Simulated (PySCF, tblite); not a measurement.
# C6H11FO: a rotation path, then NMR shifts on frames

How do NMR shifts of C6H11FO (`CC[C@@H]1COC[C@H]1F`) change as the atoms move?

Programs: tblite 0.8.0 and PySCF 2.14.0, with density-fitted response routines of our own. Each step states its level of theory. These are calculated values for one molecule in the gas phase, unless marked as measured. Atoms are numbered from 0 throughout.

### Step 1. Starting geometry

19 atoms, charge 0, multiplicity 1; geometry from: GFN2-xTB.

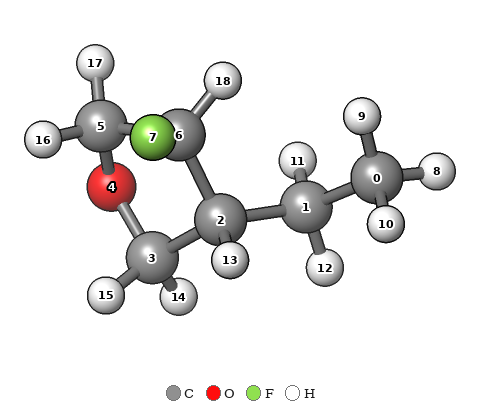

The starting geometry (carbon grey, oxygen red, fluorine green, hydrogen white), atoms numbered; sticks join atoms by distance.

### Step 2. The rotation path with GFN2-xTB

Job settings and geometry (Å):

```
{"job": {"kind": "neb", "xc": "GFN2-xTB", "basis": "xTB", "atoms": [0, 1, 2, 3], "turn": 120}, "charge": 0, "multiplicity": 1}
C     -2.220024    -0.686905     0.575585
C     -1.108077    -0.758039    -0.464294
C     -0.177932     0.455890    -0.418094
C      0.853137     0.434796    -1.560956
O      1.966380    -0.266059    -1.052153
C      2.139030     0.177560     0.270793
C      0.728379     0.457744     0.824125
F      0.705694     1.683216     1.456276
H     -2.874141    -1.550443     0.484814
H     -1.820477    -0.668722     1.586539
H     -2.816014     0.211076     0.429513
H     -0.517335    -1.665321    -0.322401
H     -1.559268    -0.806089    -1.457739
H     -0.771454     1.372197    -0.439683
H      0.508755    -0.092296    -2.449734
H      1.143854     1.460147    -1.832020
H      2.712651     1.115758     0.298623
H      2.678503    -0.593705     0.820195
H      0.418536    -0.271556     1.577216
```

Method: GFN2-xTB climbing-image nudged elastic band, gas phase.

Launch:

```bash
> OMP_NUM_THREADS=1 python probes_run.py task.json out
```

One launch serves the whole session: the jobs run in the order shown.

Standard output:

```text
image   E - E0 / eV
  0      -0.0000
  1       0.0174
  2       0.0571
  3       0.0942
  4       0.1106
  5       0.0992
  6       0.0649
  7       0.0236
  8       0.0009
```

The final band, with the dihedral C0–C1–C2–C3:

```
image  dihedral (°)  energy (eV)  energy (kcal/mol)
    0          -174        0.000                0.0
    1          -163        0.017                0.4
    2          -151        0.057                1.3
    3          -138        0.094                2.2
    4          -126        0.111                2.6
    5          -114        0.099                2.3
    6          -102        0.065                1.5
    7           -89        0.024                0.5
    8           -76        0.001                0.0
```

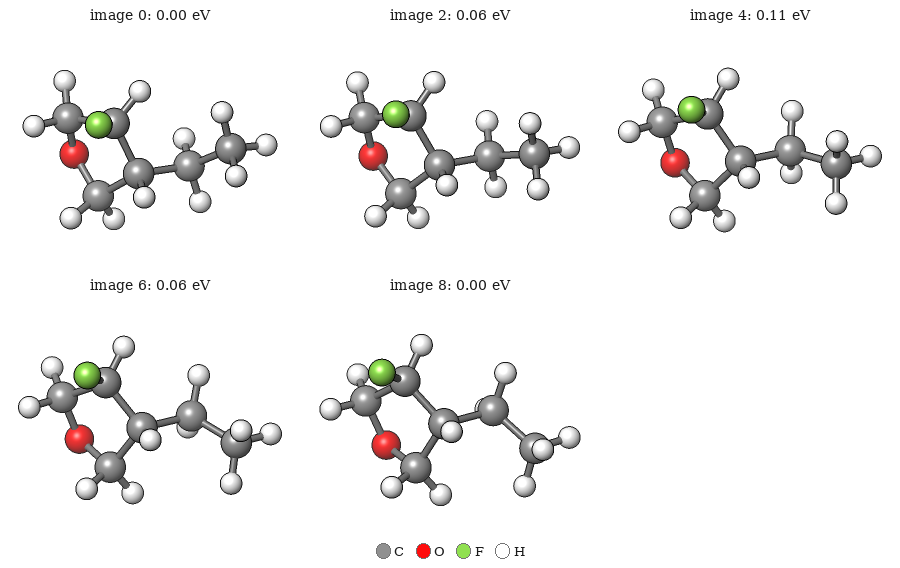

Images along the band.

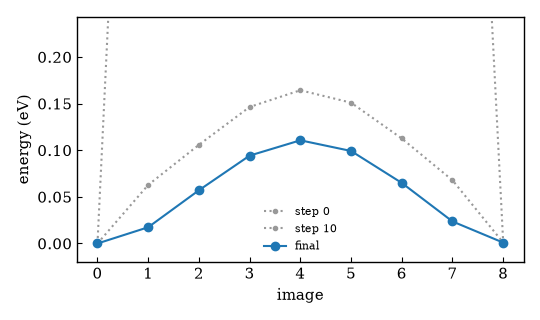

Energy along the band, early and final.

### Step 3. Nuclear shieldings: image 0, PBE0/pcSseg-1

Job settings and geometry (Å):

```
{"job": {"kind": "nmr", "xc": "PBE0", "basis": "pcSseg-1", "pop": false}, "charge": 0, "multiplicity": 1}
C     -2.220000    -0.686900     0.575600
C     -1.108100    -0.758000    -0.464300
C     -0.177900     0.455900    -0.418100
C      0.853100     0.434800    -1.561000
O      1.966400    -0.266100    -1.052200
C      2.139000     0.177600     0.270800
C      0.728400     0.457700     0.824100
F      0.705700     1.683200     1.456300
H     -2.874100    -1.550400     0.484800
H     -1.820500    -0.668700     1.586500
H     -2.816000     0.211100     0.429500
H     -0.517300    -1.665300    -0.322400
H     -1.559300    -0.806100    -1.457700
H     -0.771500     1.372200    -0.439700
H      0.508800    -0.092300    -2.449700
H      1.143900     1.460100    -1.832000
H      2.712700     1.115800     0.298600
H      2.678500    -0.593700     0.820200
H      0.418500    -0.271600     1.577200
```

With the program's defaults for keys left out, this is: GIAO PBE0/pcSseg-1 NMR shielding, non-relativistic, gas phase.

Standard output:

```text
coarse grid: 15512 points
cycle   1  E = -409.6495613326  dE =  9.941e-01  |g| = 7.066e-01  |ddm| = 3.722e+00
cycle   2  E = -409.5715673035  dE =  7.799e-02  |g| = 9.957e-01  |ddm| = 1.256e+00
cycle   3  E = -409.7408328324  dE = -1.693e-01  |g| = 8.529e-02  |ddm| = 7.817e-01
cycle   4  E = -409.7420245102  dE = -1.192e-03  |g| = 3.897e-02  |ddm| = 8.547e-02
cycle   5  E = -409.7423568088  dE = -3.323e-04  |g| = 6.002e-03  |ddm| = 3.494e-02
cycle   6  E = -409.7423624169  dE = -5.608e-06  |g| = 2.722e-03  |ddm| = 6.312e-03
final grid: 149152 points
cycle   7  E = -409.8103430252  dE = -5.506e-05  |g| = 1.289e-02  |ddm| = 3.672e-02
cycle   8  E = -409.8103101074  dE =  3.292e-05  |g| = 1.871e-02  |ddm| = 2.154e-02
cycle   9  E = -409.8103752324  dE = -6.512e-05  |g| = 1.366e-03  |ddm| = 1.311e-02
cycle  10  E = -409.8103756147  dE = -3.824e-07  |g| = 2.571e-04  |ddm| = 1.287e-03
cycle  11  E = -409.8103756291  dE = -1.434e-08  |g| = 5.879e-05  |ddm| = 2.804e-04
cycle  12  E = -409.8103756297  dE = -6.364e-10  |g| = 2.646e-05  |ddm| = 7.017e-05
converged SCF energy = -409.8103756297

GIAO shielding tensors (ppm)
atom      isotropic    diamagn.    paramagn.     s11        s22        s33       span
  0 C      172.474     246.623     -74.150    159.025    170.902    187.494     28.468
  1 C      157.239     247.778     -90.538    136.539    164.329    170.850     34.311
  2 C      133.063     249.931    -116.868    118.124    135.713    145.353     27.228
  3 C      108.838     246.376    -137.538     71.054    103.436    152.024     80.970
  4 O      280.349     396.806    -116.457    187.166    292.680    361.201    174.035
  5 C      107.694     246.016    -138.323     67.445    103.659    151.977     84.532
  6 C       86.689     245.884    -159.195     49.820     80.043    130.203     80.383
  7 F      373.337     473.237     -99.900    343.701    379.560    396.750     53.048
  8 H       30.475      28.041       2.434     25.658     27.487     38.280     12.621
  9 H       30.469      30.390       0.079     25.647     30.119     35.641      9.994
 10 H       30.732      29.683       1.049     26.629     28.598     36.969     10.341
 11 H       30.429      32.043      -1.614     25.489     31.054     34.746      9.257
 12 H       30.342      31.590      -1.248     24.332     30.289     36.406     12.074
 13 H       29.771      33.519      -3.748     26.378     29.158     33.776      7.397
 14 H       28.023      30.297      -2.274     23.858     27.381     32.829      8.971
 15 H       27.570      30.076      -2.506     22.782     26.815     33.112     10.331
 16 H       27.844      28.743      -0.899     23.162     27.307     33.065      9.903
 17 H       27.106      28.758      -1.652     23.434     25.880     32.006      8.571
 18 H       26.774      31.941      -5.167     24.925     27.015     28.384      3.459
```

Wall time 25 s (1 thread of Arm Neoverse V1, shared host); peak memory 0.85 GiB.

Shifts follow as δ = σ(reference) − σ, with reference shieldings (ppm) from runs at the same level and on the same kind of geometry: 1H TMS 31.72, 13C TMS 186.9, 19F CFCl3 170.9, 17O H2O 336.1. The references are single molecules in the gas phase, so shifts against H2O, NH3, PH3, H3PO4 or CFCl3 are not on the usual liquid scales and can be off by tens of ppm. Each atom is listed at this fixed geometry, with no averaging over motion; a spectrum would average atoms that exchange fast.

| atoms | environment | σ (ppm) | δ (ppm) |
| --- | --- | --- | --- |
| C6 | sp3 CH bonded to F | 86.7 | 100.2 |
| C5 | sp3 CH2 bonded to O | 107.7 | 79.2 |
| C3 | sp3 CH2 bonded to O | 108.8 | 78.1 |
| C2 | sp3 CH in a ring | 133.1 | 53.9 |
| C1 | sp3 CH2 | 157.2 | 29.7 |
| C0 | methyl carbon | 172.5 | 14.5 |
| H18 | hydrogen on an sp3 CH bonded to F | 26.77 | 4.94 |
| H17 | hydrogen on an sp3 CH2 bonded to O | 27.11 | 4.61 |
| H15 | hydrogen on an sp3 CH2 bonded to O | 27.57 | 4.15 |
| H16 | hydrogen on an sp3 CH2 bonded to O | 27.84 | 3.87 |
| H14 | hydrogen on an sp3 CH2 bonded to O | 28.02 | 3.69 |
| H13 | hydrogen on an sp3 CH in a ring | 29.77 | 1.95 |
| H12 | hydrogen on an sp3 CH2 | 30.34 | 1.37 |
| H11 | hydrogen on an sp3 CH2 | 30.43 | 1.29 |
| H9 | hydrogen on a methyl carbon | 30.47 | 1.25 |
| H8 | hydrogen on a methyl carbon | 30.48 | 1.24 |
| H10 | hydrogen on a methyl carbon | 30.73 | 0.98 |
| O4 | ether oxygen | 280.3 | 55.7 |
| F7 | fluorine on an sp3 carbon | 373.3 | -202.4 |

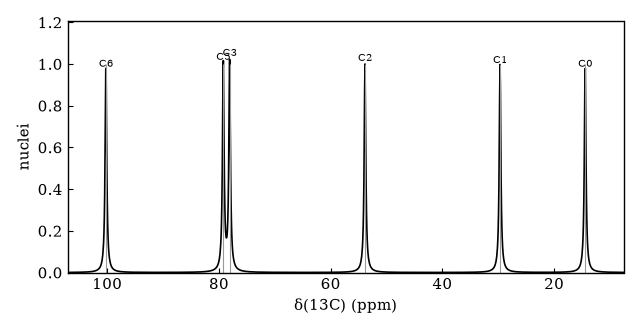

13C lines at the computed shifts, without couplings. Lines are broadened to a width of 0.34 ppm (Lorentzian).

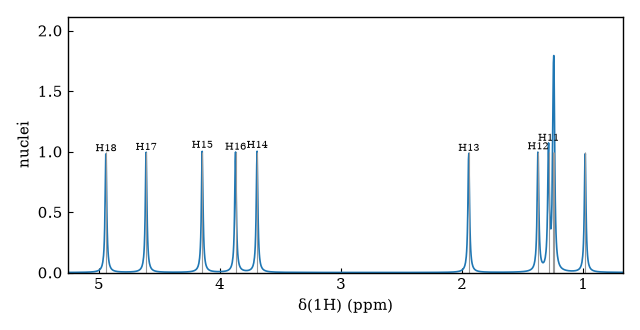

1H lines at the computed shifts, without couplings. Lines are broadened to a width of 0.02 ppm (Lorentzian).

Ring of atoms C2, C3, O4, C5, C6: NICS(0) -6.3, NICS(1) -3.4, NICS(1)zz -5.0 ppm (means of both faces; NICS(1) differs between them: -4.5 and -2.3).

### Step 4. NMR shieldings: image 2, PBE0/pcSseg-1

Job settings and geometry (Å):

```
{"job": {"kind": "nmr", "xc": "PBE0", "basis": "pcSseg-1", "pop": false}, "charge": 0, "multiplicity": 1}
C     -2.375600    -0.615400     0.413700
C     -1.054500    -0.835100    -0.314900
C     -0.155500     0.407700    -0.283400
C      0.760100     0.498200    -1.517300
O      1.944600    -0.178900    -1.160900
C      2.229000     0.197700     0.162700
C      0.868600     0.382400     0.865400
F      0.866100     1.569200     1.567800
H     -2.982900    -1.515600     0.365600
H     -2.213100    -0.361000     1.457800
H     -2.930800     0.193500    -0.055300
H     -0.524700    -1.683800     0.120200
H     -1.274300    -1.089500    -1.353000
H     -0.775500     1.302000    -0.187100
H      0.350000     0.003300    -2.397200
H      0.982300     1.548200    -1.757200
H      2.763100     1.159900     0.190100
H      2.854400    -0.575500     0.607000
H      0.658700    -0.397700     1.602400
```

Method: GIAO PBE0/pcSseg-1 NMR shielding, non-relativistic, gas phase.

Standard output:

```text
coarse grid: 15512 points
cycle   1  E = -409.6463296207  dE =  9.918e-01  |g| = 7.083e-01  |ddm| = 3.717e+00
cycle   2  E = -409.5672291493  dE =  7.910e-02  |g| = 9.997e-01  |ddm| = 1.244e+00
cycle   3  E = -409.7380105853  dE = -1.708e-01  |g| = 8.467e-02  |ddm| = 7.715e-01
cycle   4  E = -409.7391898234  dE = -1.179e-03  |g| = 3.864e-02  |ddm| = 8.476e-02
cycle   5  E = -409.7395185656  dE = -3.287e-04  |g| = 5.993e-03  |ddm| = 3.452e-02
cycle   6  E = -409.7395241838  dE = -5.618e-06  |g| = 2.763e-03  |ddm| = 6.367e-03
final grid: 149152 points
cycle   7  E = -409.8074113132  dE = -4.650e-05  |g| = 1.305e-02  |ddm| = 3.472e-02
cycle   8  E = -409.8073764989  dE =  3.481e-05  |g| = 1.913e-02  |ddm| = 2.124e-02
cycle   9  E = -409.8074435795  dE = -6.708e-05  |g| = 1.272e-03  |ddm| = 1.303e-02
cycle  10  E = -409.8074439181  dE = -3.386e-07  |g| = 2.438e-04  |ddm| = 1.209e-03
cycle  11  E = -409.8074439312  dE = -1.313e-08  |g| = 5.470e-05  |ddm| = 2.597e-04
cycle  12  E = -409.8074439318  dE = -5.577e-10  |g| = 2.430e-05  |ddm| = 6.450e-05
converged SCF energy = -409.8074439318

GIAO shielding tensors (ppm)
atom      isotropic    diamagn.    paramagn.     s11        s22        s33       span
  0 C      170.097     246.174     -76.077    153.379    170.211    186.699     33.320
  1 C      153.089     247.095     -94.007    127.284    156.888    175.093     47.809
  2 C      133.065     249.370    -116.305    120.244    130.224    148.727     28.482
  3 C      105.811     246.413    -140.602     68.501    102.364    146.570     78.069
  4 O      276.086     397.119    -121.033    184.125    282.300    361.832    177.706
  5 C      107.485     246.289    -138.804     67.095    103.718    151.642     84.546
  6 C       82.566     245.391    -162.825     47.348     76.737    123.613     76.266
  7 F      367.126     473.144    -106.018    337.920    376.320    387.137     49.217
  8 H       30.524      27.974       2.550     25.677     27.451     38.444     12.767
  9 H       30.439      30.095       0.343     25.877     29.602     35.838      9.961
 10 H       30.682      29.612       1.069     26.654     28.842     36.549      9.896
 11 H       30.275      32.142      -1.867     25.708     30.819     34.297      8.589
 12 H       30.404      32.032      -1.628     24.459     31.010     35.741     11.282
 13 H       29.898      33.737      -3.838     26.167     29.993     33.536      7.369
 14 H       27.934      30.671      -2.737     23.863     27.438     32.500      8.637
 15 H       27.510      30.204      -2.693     22.789     26.894     32.849     10.060
 16 H       27.886      28.675      -0.790     23.248     27.373     33.036      9.788
 17 H       27.084      28.650      -1.566     23.463     25.850     31.938      8.475
 18 H       26.780      31.635      -4.855     24.627     27.254     28.459      3.832
```

Wall time 26 s (1 thread of Arm Neoverse V1, shared host); peak memory 0.87 GiB.

This run: δ C6 104.4, C3 81.1, C5 79.4, C2 53.9, H18 4.94, H17 4.63 ppm.

(Continued in part 2 of 2.)
